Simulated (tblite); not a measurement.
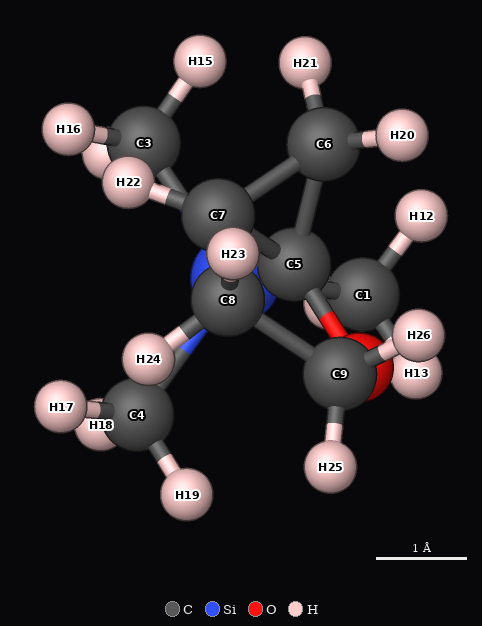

*The input geometry (ball-and-stick view, seen at an oblique angle; atoms are numbered from 1 in the order of the input).*

Bond lengths as drawn: C–C 1.48 to 1.53 Å, C–H 1.08 to 1.11 Å, C–O 1.45 Å and C–Si 1.86 to 1.89 Å.

Geometry relaxation of C8H16OSi (part 1 of 2)

- system: C8H16OSi, SMILES C[Si](C)(C)[C@@]12C[C@@H]1CCO2
- method: GFN2-xTB geometry optimisation, gas phase (tblite 0.8.0)

**The program's output**
```
step      E/eV     max force
  0    -844.58176    1.193
  1    -844.67631    0.479
  2    -844.69807    0.394
  3    -844.72056    0.401
  4    -844.74718    0.349
  5    -844.75864    0.220
  6    -844.76520    0.192
  7    -844.77136    0.179
  8    -844.77746    0.177
  9    -844.78211    0.154
 10    -844.78563    0.141
 11    -844.78885    0.152
 12    -844.79224    0.163
 13    -844.79542    0.125
 14    -844.79806    0.118
 15    -844.80030    0.083
 16    -844.80221    0.114
 17    -844.80366    0.089
 18    -844.80466    0.069
 19    -844.80536    0.057
 20    -844.80589    0.051
 21    -844.80629    0.046
 22    -844.80662    0.036
 23    -844.80662    0.036
 24    -844.80677    0.029
 25    -844.80712    0.031
 26    -844.80724    0.035
 27    -844.80771    0.042
 28    -844.80808    0.050
 29    -844.80852    0.059
 30    -844.80893    0.063
 31    -844.80942    0.059
 32    -844.80991    0.060
 33    -844.81033    0.052
 34    -844.81066    0.039
 35    -844.81097    0.047
 36    -844.81129    0.042
 37    -844.81159    0.041
 38    -844.81184    0.043
 39    -844.81207    0.045
 40    -844.81233    0.039
 41    -844.81263    0.045
 42    -844.81293    0.046
 43    -844.81318    0.042
 44    -844.81342    0.036
 45    -844.81369    0.042
 46    -844.81401    0.042
 47    -844.81432    0.042
 48    -844.81453    0.030
 49    -844.81464    0.021
 50    -844.81472    0.017
 51    -844.81481    0.021
 52    -844.81489    0.023
 53    -844.81496    0.019
 54    -844.81502    0.020
 55    -844.81507    0.014
 56    -844.81512    0.015
 57    -844.81518    0.016
 58    -844.81523    0.018
 59    -844.81529    0.020
 60    -844.81536    0.020
 61    -844.81545    0.022
 62    -844.81553    0.025
 63    -844.81562    0.023
 64    -844.81571    0.027
 65    -844.81580    0.027
 66    -844.81588    0.019
 67    -844.81593    0.017
 68    -844.81597    0.016
 69    -844.81601    0.019
 70    -844.81605    0.015
 71    -844.81608    0.012
 72    -844.81611    0.012
 73    -844.81613    0.013
 74    -844.81615    0.017
 75    -844.81618    0.013
 76    -844.81620    0.010
 77    -844.81622    0.012
 78    -844.81624    0.015
 79    -844.81627    0.013
 80    -844.81630    0.014
 81    -844.81633    0.012
 82    -844.81634    0.010
 83    -844.81636    0.009
 84    -844.81637    0.007
 85    -844.81638    0.009
 86    -844.81639    0.007
 87    -844.81640    0.008
 88    -844.81641    0.007
 89    -844.81643    0.006
 90    -844.81643    0.007
 91    -844.81644    0.007
 92    -844.81645    0.007
 93    -844.81647    0.009
 94    -844.81648    0.009
 95    -844.81650    0.008
 96    -844.81651    0.007
 97    -844.81652    0.006
 98    -844.81653    0.007
 99    -844.81654    0.009
100    -844.81656    0.011
101    -844.81657    0.014
102    -844.81659    0.013
103    -844.81661    0.008
104    -844.81662    0.008
105    -844.81663    0.010
106    -844.81664    0.011
107    -844.81665    0.007
108    -844.81666    0.005
109    -844.81666    0.004
110    -844.81667    0.005
111    -844.81667    0.005
112    -844.81668    0.005
113    -844.81668    0.005
114    -844.81669    0.007
115    -844.81669    0.009
116    -844.81670    0.006
117    -844.81671    0.004
```

**Trajectory as extended XYZ (Å, eV, eV/Å), 12 frames, from step=0 to step=117**
```
26
Properties=species:S:1:pos:R:3:forces:R:3 step=0 energy=-844.58176
C    -2.4489    0.8457   -1.0126   -1.0450   0.5520  -0.1100
Si   -1.2778   -0.1984   -0.0122    0.3760  -0.1320  -0.0710
C    -1.8464   -0.2320    1.7856   -0.3240   0.3940   0.5540
C    -1.2950   -1.9547   -0.6744   -0.0200  -0.8810   0.3580
C     0.4735    0.4939   -0.1460   -0.0840  -0.1650  -1.1170
C     0.9633    1.5275    0.8181    0.8680   0.4040   0.0880
C     1.5237    0.1269    0.8376   -0.2950  -0.1750   0.7360
C     2.7377   -0.2632    0.0614    0.7780  -0.2940  -0.0830
C     2.5026    0.3107   -1.3370   -1.0720   0.3960   0.3430
O     1.0681    0.4792   -1.4726    0.1710  -0.1610   0.9650
H    -3.4779    0.4496   -0.9507    0.4840   0.2400  -0.0700
H    -2.4713    1.8754   -0.6415   -0.0560  -0.2080  -0.1980
H    -2.1641    0.8647   -2.0540    0.0030   0.0800  -0.1500
H    -2.8543   -0.6613    1.8482    0.3660   0.1570   0.0630
H    -1.8969    0.7927    2.1965    0.0060  -0.6050  -0.0810
H    -1.1863   -0.8270    2.4151   -0.1390   0.1270  -0.0020
H    -0.6114   -2.5939   -0.0892   -0.3270   0.1900  -0.3710
H    -2.3012   -2.3928   -0.5980    0.4350   0.1240  -0.1020
H    -0.9829   -1.9788   -1.7083    0.0210  -0.1140  -0.1110
H     1.5955    2.3356    0.4529   -0.1190  -0.2240   0.0280
H     0.3407    1.8393    1.6575    0.1060  -0.2590  -0.3880
H     1.3120   -0.5100    1.6891   -0.1140   0.1270  -0.0080
H     3.6699    0.1026    0.5117   -0.1090  -0.0990  -0.1930
H     2.7774   -1.3680   -0.0023    0.0500   0.4280   0.1500
H     2.8735   -0.3387   -2.1244   -0.1440  -0.0430  -0.1750
H     2.9552    1.2974   -1.4372    0.1860   0.1400  -0.0550
26
Properties=species:S:1:pos:R:3:forces:R:3 step=10 energy=-844.78563
C    -2.4823    0.8809   -1.0393   -0.0040   0.0000  -0.0090
Si   -1.2874   -0.2027   -0.0264   -0.0160  -0.0230  -0.0490
C    -1.8491   -0.2186    1.8037    0.0120  -0.0090  -0.0790
C    -1.2831   -1.9955   -0.6831   -0.0110   0.0110  -0.0060
C     0.4803    0.4765   -0.1313   -0.0530   0.0440   0.0470
C     1.0254    1.5188    0.8121    0.0820  -0.0690   0.0640
C     1.5345    0.1066    0.8767   -0.0160  -0.0700  -0.0180
C     2.7649   -0.2641    0.0782   -0.0500   0.0480  -0.0170
C     2.4558    0.3318   -1.3085   -0.0300  -0.0130   0.0050
O     1.0485    0.4540   -1.4212   -0.0560  -0.0870  -0.0150
H    -3.4924    0.4892   -0.9813   -0.0370  -0.0130  -0.0110
H    -2.5087    1.9052   -0.6819    0.0280   0.0180   0.0290
H    -2.1985    0.9088   -2.0858    0.0310  -0.0120  -0.0130
H    -2.8425   -0.6516    1.8709    0.0060   0.0160   0.0510
H    -1.8988    0.7803    2.2271   -0.0030  -0.0220  -0.0180
H    -1.1912   -0.8123    2.4324   -0.0180   0.0200  -0.0270
H    -0.6138   -2.6402   -0.1206    0.0130   0.0370   0.0220
H    -2.2783   -2.4248   -0.6185   -0.0110  -0.0190  -0.0210
H    -0.9737   -2.0335   -1.7230    0.0010   0.0310   0.0080
H     1.6701    2.2981    0.4320   -0.0560  -0.0470   0.0140
H     0.3634    1.8252    1.6093    0.1160   0.0770  -0.0210
H     1.2860   -0.4948    1.7383    0.0820  -0.0100   0.0100
H     3.6991    0.1269    0.4844   -0.0590   0.0100  -0.0160
H     2.8327   -1.3549    0.0197    0.0370   0.0880   0.0350
H     2.7906   -0.3064   -2.1320    0.0460   0.0470   0.0330
H     2.9274    1.3199   -1.4185   -0.0340  -0.0500   0.0010
26
Properties=species:S:1:pos:R:3:forces:R:3 step=21 energy=-844.80629
C    -2.4906    0.8882   -1.0539    0.0150  -0.0010   0.0090
Si   -1.3113   -0.2084   -0.0341    0.0010   0.0310  -0.0100
C    -1.8606   -0.2186    1.7947    0.0050   0.0020  -0.0180
C    -1.2880   -1.9975   -0.6935    0.0030   0.0130   0.0050
C     0.4663    0.4576   -0.0998   -0.0090  -0.0240   0.0060
C     1.0505    1.5011    0.8206   -0.0130   0.0000   0.0060
C     1.5360    0.0840    0.8921   -0.0060  -0.0220  -0.0040
C     2.7633   -0.2559    0.0811    0.0190   0.0130  -0.0100
C     2.4242    0.3261   -1.3019   -0.0100   0.0000  -0.0200
O     1.0147    0.4014   -1.3996   -0.0340  -0.0100  -0.0300
H    -3.5074    0.5088   -1.0082    0.0150  -0.0020  -0.0040
H    -2.5042    1.9093   -0.6843    0.0070   0.0000  -0.0040
H    -2.1952    0.9204   -2.0977    0.0190  -0.0050   0.0120
H    -2.8518   -0.6478    1.8967   -0.0040   0.0060   0.0070
H    -1.8947    0.7844    2.2081   -0.0120  -0.0020   0.0160
H    -1.1854   -0.8064    2.4087   -0.0160   0.0020   0.0240
H    -0.6106   -2.6210   -0.1179    0.0150  -0.0140   0.0060
H    -2.2735   -2.4497   -0.6412   -0.0170   0.0030  -0.0060
H    -0.9638   -2.0295   -1.7282    0.0130   0.0190  -0.0130
H     1.7046    2.2547    0.4098   -0.0070   0.0010  -0.0090
H     0.4289    1.8586    1.6258   -0.0250  -0.0090   0.0200
H     1.3264   -0.5130    1.7659   -0.0060   0.0050   0.0170
H     3.6790    0.1805    0.4777    0.0350  -0.0020   0.0110
H     2.8787   -1.3405    0.0331    0.0250   0.0100  -0.0010
H     2.7828   -0.2928   -2.1278   -0.0040  -0.0130  -0.0040
H     2.8608    1.3286   -1.4129   -0.0080  -0.0030  -0.0090
26
Properties=species:S:1:pos:R:3:forces:R:3 step=31 energy=-844.80942
C    -2.4774    0.8920   -1.0518    0.0050  -0.0090   0.0050
Si   -1.3120   -0.2090   -0.0220   -0.0020   0.0110   0.0020
C    -1.8681   -0.2148    1.8051   -0.0110  -0.0030  -0.0040
C    -1.2849   -1.9924   -0.6934   -0.0080   0.0030   0.0010
C     0.4655    0.4438   -0.0971    0.0140  -0.0160   0.0090
C     1.0404    1.4914    0.8223    0.0080   0.0190  -0.0120
C     1.5405    0.0789    0.8913    0.0060   0.0010   0.0070
C     2.7702   -0.2494    0.0771    0.0180  -0.0010  -0.0080
C     2.4185    0.3205   -1.3083   -0.0210   0.0090  -0.0220
O     1.0078    0.3875   -1.3989   -0.0290  -0.0030  -0.0180
H    -3.4933    0.5096   -1.0154    0.0010   0.0160  -0.0160
H    -2.4962    1.9152   -0.6879    0.0110  -0.0170   0.0060
H    -2.1687    0.9190   -2.0920    0.0080  -0.0020   0.0100
H    -2.8607   -0.6428    1.8970   -0.0120   0.0000   0.0160
H    -1.9071    0.7873    2.2210   -0.0040   0.0000  -0.0100
H    -1.2011   -0.8029    2.4282   -0.0070   0.0000  -0.0010
H    -0.6101   -2.6240   -0.1229   -0.0050   0.0000   0.0050
H    -2.2723   -2.4413   -0.6520   -0.0060  -0.0190  -0.0130
H    -0.9539   -2.0093   -1.7268    0.0000   0.0040  -0.0030
H     1.6834    2.2519    0.4106    0.0330   0.0370  -0.0200
H     0.4131    1.8410    1.6268   -0.0060  -0.0120   0.0190
H     1.3333   -0.5117    1.7691    0.0200  -0.0460   0.0170
H     3.6859    0.1918    0.4687    0.0070   0.0580   0.0090
H     2.9055   -1.3312    0.0302   -0.0290  -0.0240   0.0100
H     2.7744   -0.3032   -2.1320    0.0010  -0.0160   0.0020
H     2.8464    1.3246   -1.4336    0.0080   0.0080   0.0100
26
Properties=species:S:1:pos:R:3:forces:R:3 step=42 energy=-844.81293
C    -2.4556    0.8932   -1.0493    0.0080   0.0000   0.0030
Si   -1.3187   -0.2177   -0.0021    0.0100  -0.0300   0.0010
C    -1.8918   -0.2136    1.8204    0.0040  -0.0010  -0.0150
C    -1.2892   -1.9923   -0.6957    0.0000   0.0010   0.0020
C     0.4640    0.4257   -0.0861    0.0030   0.0010   0.0200
C     1.0362    1.4830    0.8264    0.0010   0.0030  -0.0090
C     1.5522    0.0755    0.8910    0.0220   0.0140   0.0370
C     2.7805   -0.2334    0.0678    0.0070  -0.0040   0.0010
C     2.4038    0.3115   -1.3209   -0.0100   0.0070  -0.0110
O     0.9916    0.3654   -1.3942   -0.0190   0.0160  -0.0010
H    -3.4766    0.5244   -1.0423   -0.0050   0.0030  -0.0040
H    -2.4693    1.9140   -0.6806   -0.0030   0.0140   0.0000
H    -2.1177    0.9191   -2.0799    0.0010   0.0140  -0.0120
H    -2.8873   -0.6362    1.9108    0.0060   0.0000  -0.0050
H    -1.9298    0.7930    2.2259    0.0000  -0.0070   0.0000
H    -1.2308   -0.7990    2.4526   -0.0070   0.0060  -0.0020
H    -0.6200   -2.6311   -0.1261   -0.0150  -0.0080  -0.0090
H    -2.2753   -2.4467   -0.6811    0.0090   0.0030  -0.0010
H    -0.9408   -1.9838   -1.7240   -0.0020  -0.0220   0.0110
H     1.6688    2.2532    0.4136    0.0080  -0.0040  -0.0130
H     0.4083    1.8219    1.6363    0.0140  -0.0060  -0.0040
H     1.3726   -0.5243    1.7688   -0.0290  -0.0090   0.0340
H     3.6873    0.2393    0.4447    0.0030   0.0150   0.0080
H     2.9365   -1.3131    0.0393    0.0120  -0.0120  -0.0170
H     2.7572   -0.3224   -2.1379   -0.0120  -0.0080  -0.0090
H     2.8229    1.3168   -1.4641   -0.0070   0.0130  -0.0060
26
Properties=species:S:1:pos:R:3:forces:R:3 step=53 energy=-844.81496
C    -2.4375    0.8978   -1.0504    0.0040  -0.0030   0.0020
Si   -1.3205   -0.2297    0.0036    0.0070   0.0000   0.0030
C    -1.9054   -0.2161    1.8216   -0.0020  -0.0030  -0.0020
C    -1.2927   -2.0023   -0.6975   -0.0040   0.0020   0.0040
C     0.4617    0.4165   -0.0673    0.0050  -0.0050   0.0040
C     1.0411    1.4791    0.8340   -0.0080   0.0010  -0.0050
C     1.5620    0.0731    0.8992    0.0080   0.0110   0.0060
C     2.7870   -0.2209    0.0636   -0.0070  -0.0010  -0.0020
C     2.3866    0.3104   -1.3257    0.0060  -0.0040  -0.0050
O     0.9738    0.3582   -1.3815    0.0070   0.0160   0.0080
H    -3.4617    0.5373   -1.0620    0.0050   0.0010  -0.0010
H    -2.4496    1.9157   -0.6718    0.0010  -0.0040  -0.0010
H    -2.0852    0.9329   -2.0764    0.0020   0.0060   0.0050
H    -2.9025   -0.6351    1.9094    0.0000  -0.0040  -0.0070
H    -1.9433    0.7935    2.2197    0.0000  -0.0060  -0.0010
H    -1.2502   -0.7978    2.4630   -0.0020   0.0000  -0.0060
H    -0.6365   -2.6510   -0.1242   -0.0080   0.0040   0.0060
H    -2.2819   -2.4497   -0.6978   -0.0030   0.0050   0.0040
H    -0.9321   -1.9939   -1.7215    0.0010  -0.0050   0.0070
H     1.6691    2.2455    0.4060   -0.0100  -0.0030   0.0080
H     0.4243    1.8224    1.6503    0.0040  -0.0010  -0.0060
H     1.3902   -0.5240    1.7818    0.0040   0.0020  -0.0070
H     3.6869    0.2744    0.4300   -0.0110  -0.0080  -0.0040
H     2.9669   -1.2970    0.0353   -0.0010   0.0020   0.0040
H     2.7280   -0.3322   -2.1410    0.0100  -0.0050  -0.0110
H     2.8004    1.3154   -1.4870   -0.0080   0.0030  -0.0020
```

Run time: the GFN2-xTB geometry optimisation behind this (26 atoms in its input) took 1.2 s (wall time) on one thread of Arm Neoverse V1. The host was shared with other jobs.
